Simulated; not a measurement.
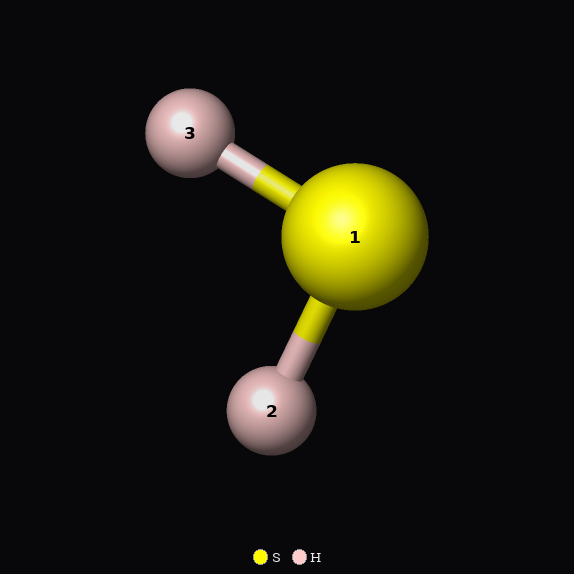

Atoms carry their numbers in the input. The geometry was computed by an optimisation with PBE0-D4/def2-TZVP.

> What is the geometry at S1?

S1 has 2 neighbours (H2 at 1.34, H3 at 1.34 Å); the arrangement is bent.

Timing: the PBE0-D4/def2-TZVP relaxation behind this (3 atoms in its input) needed 0.51 s of wall time on 8 threads of Arm Neoverse V1. The host was shared with other jobs. The program was a development build.
